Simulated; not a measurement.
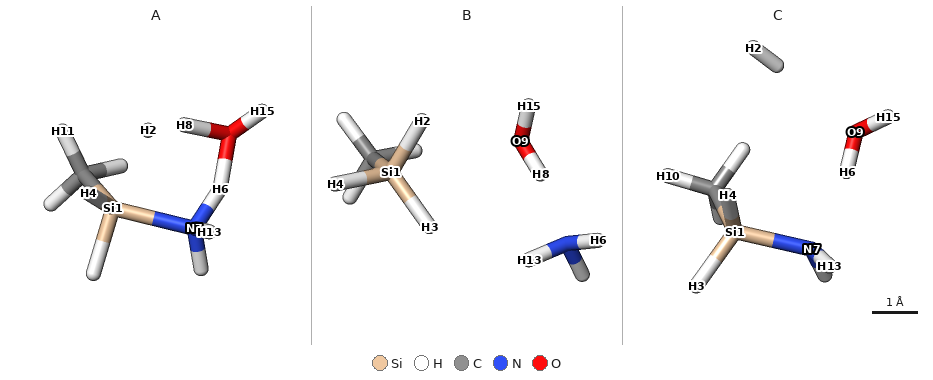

Three geometries of CH$_{11}$NOSi: a saddle point and the two minima that it joins, in shuffled order. A stick model, seen at a tilt. Sticks join atoms that are closer than about 1.2 times the sum of their covalent radii (a little more with hydrogen).

Stationary points at PBE0-D4/def2-TZVP, single-point energies with CCSD(T)/CBS, PBE-D4, PBE0-D4, wB97X-V, CAM-B3LYP-D4, BHLYP-D4 (def2-TZVPP where no basis is named). The energies are electronic, without zero-point or thermal terms, and both ends are the minima reached downhill from the saddle, with any fragments still in contact. CCSD(T)/CBS stands for a frozen-core estimate: MP2 correlation extrapolated from def2-TZVPP and def2-QZVPP, CCSD(T) minus MP2 from the smaller set.

Which frame is the transition state, what reaction does it lead through, and what barrier is to be expected?

Frame A is the saddle point. Counted by bonded pieces, B holds CH₆Si + H₂O + NH₃ and C holds CH₇NSi + H₂ + H₂O. From B over the saddle to C, bonds form: N–Si (4.24 → 1.87 → 1.75 Å), H–H (3.34 → 1.00 → 0.75 Å), H–O (3.52 → 1.34 → 0.98 Å). Bonds break: H–Si (1.49 → 1.93 → 4.16 Å), H–N (1.01 → 1.17 → 1.96 Å), H–O (0.98 → 1.25 → 2.54 Å). The saddle has one imaginary mode, 1242i cm⁻¹. With CCSD(T)/CBS the barrier is 1.88 eV from B and 2.04 eV from C, and C lies 0.16 eV below B.

```csv
level,barrier from B (eV),barrier from C (eV),C less B (eV)
CCSD(T)/CBS,1.88,2.04,−0.16
PBE-D4,1.38,1.48,−0.10
PBE0-D4,1.60,1.69,−0.09
wB97X-V,1.85,1.96,−0.12
CAM-B3LYP-D4,1.79,1.91,−0.12
BHLYP-D4,2.01,2.13,−0.12
```

Against CCSD(T)/CBS, wB97X-V comes closest on the barrier from B (−0.03 eV) and PBE-D4 misses most (−0.50 eV).

Wall times with 15 atoms in the input, where recorded: PBE-D4/def2-TZVPP (3 runs), 1.1 to 1.4 s each; BHLYP-D4/def2-TZVPP (3 runs), 1.6 to 1.7 s each; CAM-B3LYP-D4/def2-TZVPP (3 runs), 1.8 to 1.9 s each; PBE0-D4/def2-TZVPP (3 runs), 1.8 to 1.9 s each; wB97X-V/def2-TZVPP (3 runs), 4.1 to 4.5 s each; PBE0-D4/def2-TZVP vibrational analysis (3 runs), 97 s to 1.8 min each. They ran on 8 threads of Arm Neoverse V1. This isn't a like-for-like benchmark. The hosts were shared, so the times are rough. The program was a development build.
